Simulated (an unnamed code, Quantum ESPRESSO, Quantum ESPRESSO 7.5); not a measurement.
## Gate doping of 2H-WSTe, 1 layer

Aim: where the induced charge goes and how the bands change when 2H-WSTe, 1 layer is doped by a gate.

Calculated with Quantum ESPRESSO 7.5; plane-wave DFT, PBE, PseudoDojo norm-conserving pseudopotentials (geometry by the unnamed code with PAW datasets; geometry under PBE).

### 1. The starting structure

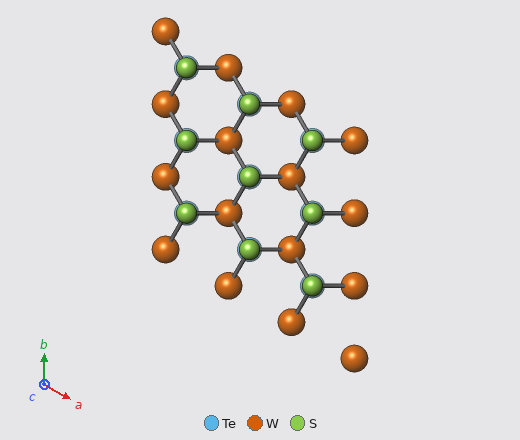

The cell as given, from above (tellurium blue, tungsten orange, sulfur green). 3×3×1 cells are drawn. Bonds to atoms that aren't drawn are left out. Some periodic images of atoms are drawn too.

The cell holds 3 atoms: 1 Te, 1 W and 1 S. Its edges and angles: a = 3.365 Å, b = 3.365 Å, c = 25.714 Å, α = 90.0°, β = 90.0°, γ = 120.0°. It derives from WSTe. Vacuum lies along c.

This sheet is a model structure: its symmetry is held, and its stability is not tested here.

### 2. Geometry from the unnamed code

A relaxation in the unnamed code fixes the structure of this slab for the runs on it.

Contents of input.yaml:

```yaml
crystal:
  lattice:
    - [3.365, 0.0, 0.0]
    - [-1.6825, 2.9141754837, 0.0]
    - [0.0, 0.0, 25.7136501912]
  atoms:
    - { symbol: Te, position: [0.3333333333, 0.6666666667, 0.4277883505] }
    - { symbol: W, position: [0.0, 0.0, 0.5093064826] }
    - { symbol: S, position: [0.3333333333, 0.6666666667, 0.5722116495] }
kpoints:
  mp_grid: { grid: [12, 12, 1] }
hamiltonian:
  xc: pbe
scf:
  occupations: { method: fermi_dirac, width: 0.05 }
  convergence: { dr2_threshold: 1.0e-08 }
efield:
  axis: 3
  dipole_correction: true
  ramp_position: 0.97
  ramp_width: 0.04
relax:
  f_tol: 0.01
  cell: { fix: [c, alpha, beta] }
output:
  write_potential: true
  write_density: true
  volumetric_format: npy
```

Command:

```
$ dft run input.yaml --threads 4 --pin off --max-ram 16384MiB --backend cpu --events-out ev --progress --plain --runs-dir out
```

Numbers of over 12 decimals in the logs are rounded to 6 here.

Log:

```text
Warning: relax.cell: scf.convergence.dr2_threshold = 1e-8 eV is looser than the 3e-10 eV advised for a relaxation that steers and ends on the stress (1e-10 eV for each atom of the cell: 3). What an SCF threshold leaves in a stress goes as its square root, and in the free energy as the threshold itself, and one threshold admits the most on a small cell: [figures from the program's tests cut] Set scf.convergence.dr2_threshold to 3e-10 eV or tighter. The threshold is an SCF's pass mark: one that does not reach it within its budget of iterations ends unconverged, or closes short of it on a stop that the run arms, and scf.convergence.dr2_threshold's page says what that costs each kind of run
Engine: dft, aarch64-unknown-linux-gnu
Pseudopotentials: kind: paw
Pseudopotential: Te, paw, valence charge 16, recommended cutoff 420 eV (normal), Te.paw
Pseudopotential: W, paw, valence charge 14, recommended cutoff 420 eV (normal), W.paw
Pseudopotential: S, paw, valence charge 6, recommended cutoff 420 eV (normal), S.paw
Functional definition: PBE
  parameter kappa = 0.804
  parameter beta = 0.066725
  exchange = pbe_x(kappa = kappa, mu = beta*pi^2/3)
  correlation = pbe_c(beta = beta)
Crystal: 3 atoms, lattice volume = 252.153 Å³
Basis set: ecut = 420 eV, 4993 PW (Γ), exchange–correlation on 48×48×360 points (8 copies of the dense FFT grid, shifted against one another)
Bands: 22, of which v1, the nominal top of the filled ones, is band 18 counted from 1 (17 counted from 0)
Symmetry: 6 space group operations
Space group: P3m1 (ITA 156), of the structure as read, at distance tolerance 6.3e-5 Å
k-points: 19 of 144 (time reversal used)
Non-local potential: Te, projectors of the file, l = 0: 2, l = 1: 2, l = 2: 2, l = 3: 2
Non-local potential: W, projectors of the file, l = 0: 3, l = 1: 2, l = 2: 2, l = 3: 1
Non-local potential: S, projectors of the file, l = 0: 2, l = 1: 2, l = 2: 2
PAW form: soft (Blöchl's): semilocal exchange-correlation on the pseudo side does not see the compensation charge
PAW one-centre angular grid: Te, 590 points (default); XC on 64 Gauss nodes
PAW one-centre angular grid: W, 590 points (default); XC on 64 Gauss nodes
PAW one-centre angular grid: S, 110 points (default); XC on 64 Gauss nodes
Initial density: superposition of atomic densities (neutral atoms: chi_scale 0, normalization atom), corrected by the library's trained network
Initial wavefunctions: pseudopotential atomic-orbital guess
Functional: x = pbe(κ = 0.804, μ = 0.219515), c = pbe(β = 0.066725)
SCF iter   1: F=—  HF=-18267.607546 eV  |F-HF|=—  |Δ(HF+E_count)|=         —  Δρ=3.15e-3  dr2=5.69e-2  ethr=1.77e-3  p=-0.077 e·Å  D=-5.55e-2 V/Å  ΔV_dip=1.43 eV  dr2_dipole=5.14e-3  V_vac-E_F(+/−)=5.46/4.03 eV  ⟨swp⟩=9.8  Hψ=2482  notcnv=0
efield: sawtooth ramp at fractional position 0.9700 (set: `efield.ramp_position`, or a place that a band, a saddle search or an elastic batch's reference lends), width 0.0400; the density the first Hamiltonian is built on has a dipole p = -0.077 e·Å; the dipole correction subtracts the counter field D = -5.55e-2 V/Å, which shifts the + side's vacuum level by +1.43 eV against the − side's; the planar-averaged density in the ramp window peaks in size at 3.6e-6 e/Å³
preconditioner: auto → none  [insulator: Δε(μ)=1.219 eV  Ē_g=7.304 eV  σ=0.050 eV  W_gap=1.00  n_scr=16 (ndim 8)  ℏωp=9.9 eV  f_vac=0.705  D(μ)=0.00/eV (n_scr^D=0)  ε∞_Penn≈2.8]
SCF iter   2: F=—  HF=-18267.718477 eV  |F-HF|=—  |Δ(HF+E_count)|=   1.11e-1  Δρ=6.23e-3  dr2=1.36e0  ethr=1.58e-4  p=-0.018 e·Å  D=-1.26e-2 V/Å  ΔV_dip=0.32 eV  dr2_dipole=3.03e-1  V_vac-E_F(+/−)=4.79/4.47 eV  ⟨swp⟩=4.4  Hψ=1117  notcnv=0
SCF iter   3: F=—  HF=-18267.610850 eV  |F-HF|=—  |Δ(HF+E_count)|=   1.08e-1  Δρ=1.74e-3  dr2=6.02e-2  ethr=1.58e-4  p=-0.094 e·Å  D=-6.77e-2 V/Å  ΔV_dip=1.74 eV  dr2_dipole=1.30e-2  V_vac-E_F(+/−)=5.44/3.70 eV  ⟨swp⟩=5.0  Hψ=1024  notcnv=0
SCF iter   4: F=—  HF=-18267.607306 eV  |F-HF|=—  |Δ(HF+E_count)|=   3.54e-3  Δρ=7.63e-4  dr2=2.08e-3  ethr=1.58e-4  p=-0.082 e·Å  D=-5.89e-2 V/Å  ΔV_dip=1.51 eV  dr2_dipole=1.50e-4  V_vac-E_F(+/−)=5.36/3.85 eV  ⟨swp⟩=1.8  Hψ=608  notcnv=0
SCF iter   5: F=—  HF=-18267.608289 eV  |F-HF|=—  |Δ(HF+E_count)|=   9.83e-4  Δρ=6.69e-4  dr2=4.34e-3  ethr=5.78e-6  p=-0.080 e·Å  D=-5.72e-2 V/Å  ΔV_dip=1.47 eV  dr2_dipole=8.06e-5  V_vac-E_F(+/−)=5.27/3.80 eV  ⟨swp⟩=2.1  Hψ=556  notcnv=0
SCF iter   6: F=—  HF=-18267.607885 eV  |F-HF|=—  |Δ(HF+E_count)|=   4.03e-4  Δρ=1.38e-4  dr2=2.81e-5  ethr=5.78e-6  p=-0.082 e·Å  D=-5.88e-2 V/Å  ΔV_dip=1.51 eV  dr2_dipole=7.05e-7  V_vac-E_F(+/−)=5.31/3.80 eV  ⟨swp⟩=2.0  Hψ=541  notcnv=0
SCF iter   7: F=—  HF=-18267.607925 eV  |F-HF|=—  |Δ(HF+E_count)|=   3.95e-5  Δρ=2.56e-5  dr2=3.73e-6  ethr=7.81e-8  p=-0.082 e·Å  D=-5.87e-2 V/Å  ΔV_dip=1.51 eV  dr2_dipole=2.44e-7  V_vac-E_F(+/−)=5.31/3.80 eV  ⟨swp⟩=3.3  Hψ=924  notcnv=0
SCF iter   8: F=—  HF=-18267.607864 eV  |F-HF|=—  |Δ(HF+E_count)|=   6.12e-5  Δρ=7.62e-6  dr2=2.55e-7  ethr=1.04e-8  p=-0.082 e·Å  D=-5.87e-2 V/Å  ΔV_dip=1.51 eV  dr2_dipole=2.60e-8  V_vac-E_F(+/−)=5.31/3.80 eV  ⟨swp⟩=2.1  Hψ=527  notcnv=0
SCF iter   9: F=—  HF=-18267.607864 eV  |F-HF|=—  |Δ(HF+E_count)|=   9.88e-8  Δρ=2.14e-6  dr2=1.16e-8  ethr=7.10e-10  p=-0.082 e·Å  D=-5.86e-2 V/Å  ΔV_dip=1.51 eV  dr2_dipole=6.03e-10  V_vac-E_F(+/−)=5.31/3.80 eV  ⟨swp⟩=2.0  Hψ=656  notcnv=0
SCF iter  10: F=-18267.607864 eV  HF=-18267.607864 eV  |F-HF|=1.12e-8  |Δ(HF+E_count)|=   2.25e-8  Δρ=5.95e-7  dr2=6.47e-10  ethr=2.78e-11  p=-0.082 e·Å  D=-5.86e-2 V/Å  ΔV_dip=1.51 eV  dr2_dipole=3.93e-11  V_vac-E_F(+/−)=5.31/3.81 eV  ⟨swp⟩=10.6  Hψ=3033  notcnv=0
SCF 1 converged in 10 iterations: F = -18267.607864 eV  dr2 = 6.47e-10
  greatest PAW one-centre occupation: 1.000 electrons in one spin orbital (limit 2), on the W atom at site 1 (counted from 0), in its partial waves of l = 0
relax step   1: F+E_penalty+E_count = -18267.60786370 eV  Δ(F+E_penalty+E_count) = +0.000e0 eV  max|allowed force component| = 2.041e0 eV/Å  Δτ_max = 0.0000 Å  P = -2.691 GPa  Ω = 252.153 Å³  fix = [c, alpha, beta]  reactions: c -4.786 GPa  (10 SCF iters, accepted)
Crystal: 3 atoms, lattice volume = 250.295 Å³
Basis set: ecut = 420 eV, 4969 PW (Γ), exchange–correlation on 48×48×360 points (8 copies of the dense FFT grid, shifted against one another)
Initial density: handed on by an earlier stage of this run
Initial wavefunctions: those handed on with the density
iter 1 solved again at ethr=6.87e-4 eV; its pass at ethr=3.10e-3 eV (dr2=2.47e-1 eV) is discarded
[...]
SCF iter   8: F=—  HF=-18267.957538 eV  |F-HF|=—  |Δ(HF+E_count)|=   9.72e-8  Δρ=4.20e-6  dr2=1.98e-8  ethr=8.63e-10  p=-0.077 e·Å  D=-5.52e-2 V/Å  ΔV_dip=1.42 eV  dr2_dipole=1.90e-11  V_vac-E_F(+/−)=5.10/3.68 eV  ⟨swp⟩=2.4  Hψ=613  notcnv=0
SCF iter   9: F=-18267.957538 eV  HF=-18267.957538 eV  |F-HF|=3.09e-10  |Δ(HF+E_count)|=  9.90e-10  Δρ=1.05e-6  dr2=1.11e-9  ethr=2.78e-11  p=-0.077 e·Å  D=-5.52e-2 V/Å  ΔV_dip=1.42 eV  dr2_dipole=2.21e-11  V_vac-E_F(+/−)=5.10/3.68 eV  ⟨swp⟩=10.6  Hψ=3035  notcnv=0
SCF 3 converged in 9 iterations: F = -18267.957538 eV  dr2 = 1.11e-9
relax step   3: F+E_penalty+E_count = -18267.95753772 eV  Δ(F+E_penalty+E_count) = -2.001e-2 eV  max|allowed force component| = 1.566e-1 eV/Å  Δτ_max = 0.0330 Å  P = -0.244 GPa  Ω = 253.682 Å³  energy of the carried Pulay correction = -7.194e-5 eV  fix = [c, alpha, beta]  reactions: c -0.268 GPa  (9 SCF iters, accepted)
[...]
relax step   4: F+E_penalty+E_count = -18267.95918015 eV  Δ(F+E_penalty+E_count) = -1.642e-3 eV  max|allowed force component| = 1.330e-2 eV/Å  Δτ_max = 0.0049 Å  P = -0.015 GPa  Ω = 252.420 Å³  energy of the carried Pulay correction = -1.258e-5 eV  fix = [c, alpha, beta]  reactions: c -0.025 GPa  (7 SCF iters, accepted)
[...]
relax step   5: F+E_penalty+E_count = -18267.95918927 eV  Δ(F+E_penalty+E_count) = -9.121e-6 eV  max|allowed force component| = 9.225e-4 eV/Å  Δτ_max = 0.0007 Å  P = -0.000 GPa  Ω = 252.404 Å³  energy of the carried Pulay correction = -1.183e-5 eV  fix = [c, alpha, beta]  reactions: c -0.003 GPa  (6 SCF iters, accepted)
Initial wavefunctions: pseudopotential atomic-orbital guess (no wavefunctions were taken with the density)
iter 1 solved again at ethr=4.46e-7 eV; its pass at ethr=3.10e-3 eV (dr2=1.60e-4 eV) is discarded
SCF iter   1: F=—  HF=-18267.959241 eV  |F-HF|=—  |Δ(HF+E_count)|=         —  Δρ=1.60e-6  dr2=3.25e-9  ethr=4.46e-7  p=-0.077 e·Å  D=-5.50e-2 V/Å  ΔV_dip=1.41 eV  dr2_dipole=1.91e-11  V_vac-E_F(+/−)=5.09/3.68 eV  ⟨swp⟩=4.2  Hψ=3965  notcnv=0
efield: sawtooth ramp at fractional position 0.9700 (set: `efield.ramp_position`, or a place that a band, a saddle search or an elastic batch's reference lends), width 0.0400; the density the first Hamiltonian is built on has a dipole p = -0.077 e·Å; the dipole correction subtracts the counter field D = -5.50e-2 V/Å, which shifts the + side's vacuum level by +1.41 eV against the − side's; the planar-averaged density in the ramp window peaks in size at 3.8e-6 e/Å³
eigensolver tolerance schedule: the retry pair's looser diagonalisation over-reported the residual by 49311.59 of it (diagonalisation noise at an unbounded share of the residual, at the tolerance the schedule requests for it); recorded, not acted on — ethr = c·dr2/N_el stays at c = 1.0e-1
preconditioner: auto → none  [insulator: Δε(μ)=1.215 eV  Ē_g=7.816 eV  σ=0.050 eV  W_gap=1.00  n_scr=16 (ndim 8)  ℏωp=9.9 eV  f_vac=0.718  D(μ)=0.00/eV (n_scr^D=0)  ε∞_Penn≈2.6]
SCF iter   2: F=—  HF=-18267.959203 eV  |F-HF|=—  |Δ(HF+E_count)|=   3.80e-5  Δρ=1.27e-6  dr2=7.43e-9  ethr=9.04e-12  p=-0.077 e·Å  D=-5.50e-2 V/Å  ΔV_dip=1.41 eV  dr2_dipole=7.01e-10  V_vac-E_F(+/−)=5.09/3.68 eV  ⟨swp⟩=17.5  Hψ=4109  notcnv=0
SCF iter   3: F=—  HF=-18267.959203 eV  |F-HF|=—  |Δ(HF+E_count)|=  2.69e-10  Δρ=9.57e-7  dr2=1.41e-8  ethr=9.04e-12  p=-0.077 e·Å  D=-5.50e-2 V/Å  ΔV_dip=1.41 eV  dr2_dipole=2.43e-9  V_vac-E_F(+/−)=5.09/3.68 eV  ⟨swp⟩=2.2  Hψ=624  notcnv=0
SCF iter   4: F=-18267.959203 eV  HF=-18267.959203 eV  |F-HF|=3.42e-10  |Δ(HF+E_count)|=   1.28e-9  Δρ=5.88e-7  dr2=6.79e-10  ethr=9.04e-12  p=-0.077 e·Å  D=-5.50e-2 V/Å  ΔV_dip=1.41 eV  dr2_dipole=3.76e-14  V_vac-E_F(+/−)=5.09/3.68 eV  ⟨swp⟩=8.0  Hψ=2703  notcnv=0
SCF 6 converged in 4 iterations: F = -18267.959203 eV  dr2 = 6.79e-10
relax step   6: F+E_penalty+E_count = -18267.95920279 eV  Δ(F+E_penalty+E_count) = -1.352e-5 eV  max|allowed force component| = 9.294e-4 eV/Å  Δτ_max = 0.0000 Å  P = +0.000 GPa  Ω = 252.404 Å³  fix = [c, alpha, beta]  reactions: c -0.002 GPa  stress off target by 1.24e-3 GPa on what of the cell is left free  SCF on the basis re-selected at this cell (its energy is not comparable with the rows above)  (4 SCF iters)
basis re-selected at this cell: Δ(F+E_penalty+E_count) = -1.352e-5 eV, ΔP = +0.001 GPa vs the last step (what re-selecting the basis moved, of the pressure what is left beyond the Pulay correction that the steps carried, after the strain that the cell walked since its last selection, with what the two solves' SCF thresholds leave and, on support functions, any second-order correction that the steps lacked; it is no m [...]
WARN: The input density's exchange-correlation potential varies sharply where the density is thin. Do not read a vacuum level from v_tot or v_xc, or from such a field of the output density. On a cell that repeats whose density bears no net charge and no dipole along the vacuum's axis use v_es (v_loc + v_h of the components); under efield.dipole_correction with no amplitude use v_es + v_field, which holds any external [...]
SCF converged after 4 iterations
Free energy (F): -18267.959203 eV
Harris-Foulkes:  -18267.959203 eV  (|F-HF|=3.42e-10)
Internal energy: -18267.959202 eV  (E = F + TS)
E sigma→0 (E₀):  -18267.959203 eV
Entropy (-TS):   -0.000000 eV (-0.000 meV/atom)
Fermi energy:    0.015854 eV
Dipole field:    D = -0.055024 V/Å  (p = -0.076751 e·Å, saw-weighted, corrected)
Work function:   Φ+ = 5.0922 eV   Φ− = 3.6773 eV
Levels:          The Fermi level and band energies are counted from a zero that moves with the ramp; work functions are not
--- Per-component energies (eV) ---
  E_band       = -860.755244
  E_kinetic    = 738.272129
  E_local      = -36001.511661  (includes V_loc(G=0)·N_el)
  E_nonlocal   = -280.581806
  E_hartree    = 17812.327055
  E_xc         = -488.390633
  E_vxc        = -430.501262  (∫ρ·V_xc dr)
  E_paw        = -13825.687027  (= ΣΔE_a)
  E_vpaw       = -510.845938  (= ΣTr[D̂ρ^β])
  E_aug_tail   = -0.000239  (compensation charges beyond the density's cutoff)
  E_efield     = 0.002112  (sawtooth field / dipole correction)
  E_vefield    = -0.237863  (∫n·V_field dr)
  E_ewald      = 13777.610869
  E_smearing   = -0.000000  (= −TS)
  E_closure    = -0.000000  (closes the sum)
  Σ components = -18267.959203   (vs F -18267.959203, Δ=0.00e0)
--- Forces (eV/Å), atoms counted from 1 ---
  atom   1  Te    -0.00000000     0.00000000     0.00092947
  atom   2  W      0.00000000    -0.00000000    -0.00016228
  atom   3  S      0.00000000     0.00000000    -0.00076711
  max |Σ_I F_I| component: 8.18e-8 eV/Å
--- Stress (GPa, compression-positive) ---
        0.001241       0.000000       0.000000
        0.000000       0.001241      -0.000000
        0.000000      -0.000000      -0.001859
  P = ⅓ Tr σ = 0.0002 GPa (0.002 kbar)
--- Band table (eV; the first three rows and the last of 19) ---
  k-point 0: bands = [... 14 lower, -3.3069, -1.5741, -1.5741, -0.5834, 2.0197, 2.0197, 2.9623, 2.9736]
  k-point 1: bands = [... 14 lower, -3.1819, -1.7733, -1.6721, -0.6318, 1.9024, 2.0914, 2.3548, 2.8694]
  k-point 2: bands = [... 14 lower, -3.2932, -2.2401, -1.8302, -0.8900, 1.3685, 1.9863, 1.9986, 2.8959]
  k-point 18: bands = [... 14 lower, -4.3001, -4.0710, -2.8115, -0.9128, 0.6314, 1.7963, 2.6399, 4.0561]
--- Relaxed structure (5 steps of the walk, 5 accepted, 1 SCFs on fresh bases) ---
  F+E_penalty+E_count = -18267.95920279 eV   max|allowed force component| = 9.294e-4 eV/Å   (the final SCF, on the basis selected at the relaxed cell)
  cell:  # Å, volume = 252.4040 Å³
    - [3.366673, 0, 0]
    - [-1.683336, 2.915624, 0]
    - [0, 0, 25.7136501912]
  atoms:
    - { symbol: Te, position: [0.333333, 0.666667, 0.434353] }
    - { symbol: W, position: [-3.482991812833071e-19, -3.700743415524895e-17, 0.508691] }
    - { symbol: S, position: [0.333333, 0.666667, 0.566263] }
```

Elapsed: 15 s, on 4 threads of Arm Neoverse V1, shared host; peak memory 0.57 GiB; 58 s of CPU time.

Step by step:

```tsv
step	energy less that of the first step (eV)	largest force component (eV/Å)	pressure (GPa)	volume (Å³)
1	0.0000	2.0414	-2.69	252.15
2	-0.3297	0.8062	0.66	250.29
3	-0.3497	0.1566	-0.24	253.68
4	-0.3513	0.0133	-0.01	252.42
5	-0.3513	0.0009	0.00	252.40
6*	-0.3513	0.0009	0.00	252.40
```

Relaxation steps marked * repeat the geometry before them on a plane-wave basis chosen anew for their cell, so energy and pressure can jump there.

Forces are held to the 6 operations that the run works with; a distortion that breaks them can't arise in this run.

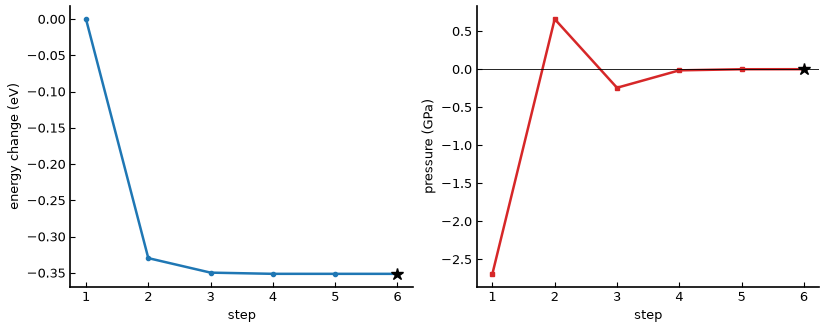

Energy and pressure along the relaxation. Stars mark steps on a basis chosen anew.

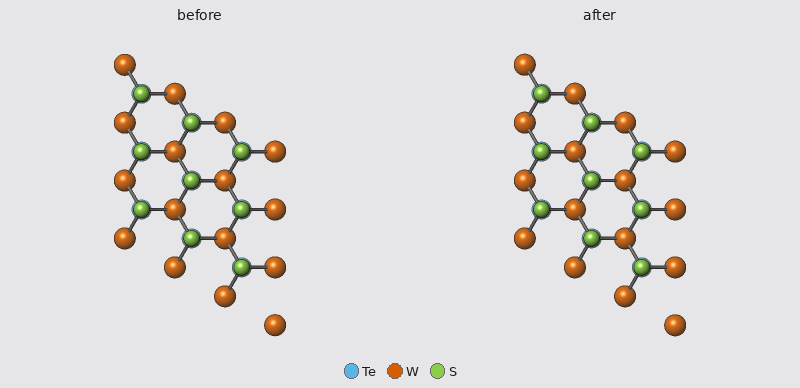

The structure before and after the relaxation, drawn at the same scale. Bonds to atoms that aren't drawn are left out.

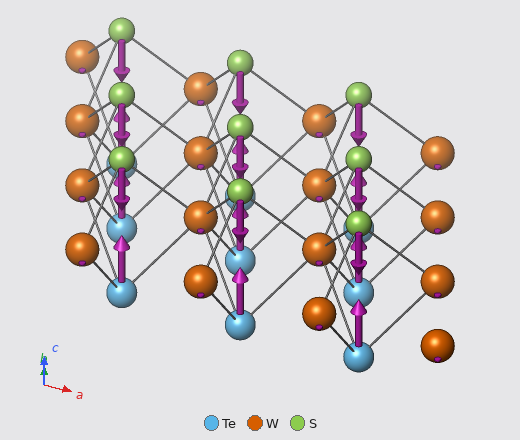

Displacements in the relaxation, exaggerated, measured against the changing cell; the longest in the cell stands for 0.17 Å. Bonds to atoms that aren't drawn are left out. 3×3×1 cells are drawn. Some periodic images of atoms are drawn too.

```tsv
cell as run	before	after	change
a (Å)	3.365	3.367	+0.0 %
b (Å)	3.365	3.367	+0.0 %
```

The atoms that moved most (Å, along periodic axes as changes of fractional coordinates times the final cell, across vacuum about the mean position):

```tsv
atom	dx	dy	dz	length
Te1	0.000	0.000	0.169	0.169
S3	0.000	0.000	-0.153	0.153
W2	0.000	0.000	-0.016	0.016
```

The relaxed structure:

```xyz
3
Lattice="3.3667 0.0000 0.0000 -1.6833 2.9156 0.0000 0.0000 0.0000 25.7137" Properties=species:S:1:pos:R:3
Te    0.0000    1.9437   11.1688
W     0.0000    0.0000   13.0803
S     0.0000    1.9437   14.5607
```

This step gave:

* free energy: -18267.9592 eV
* Fermi energy: 0.01585 eV
* gap by band count: 1.215 eV
* symmetry operations: 6
* dipole along the normal: -0.07675 e·Å
* vacuum level at the upper face over a Fermi level inside the gap: 5.092 eV
* vacuum level at the lower face over a Fermi level inside the gap: 3.677 eV

(Part 1 of 7 ends here.)

[Logs are printed without paths, hosts, clocks, repeated set-up lines and the standing remarks that a program may print on its own settings, such as how far it seeks lower states.]

[Hosts, paths, dates, database ids (printed as entryN), source tags and the programs' standing remarks are cut or masked in the printed files.]

[Maps of the electrostatic potential energy from the unnamed code leave out the sawtooth potential of an applied field or a dipole correction, so their vacuum need not be flat; planar profiles and work functions include it.]
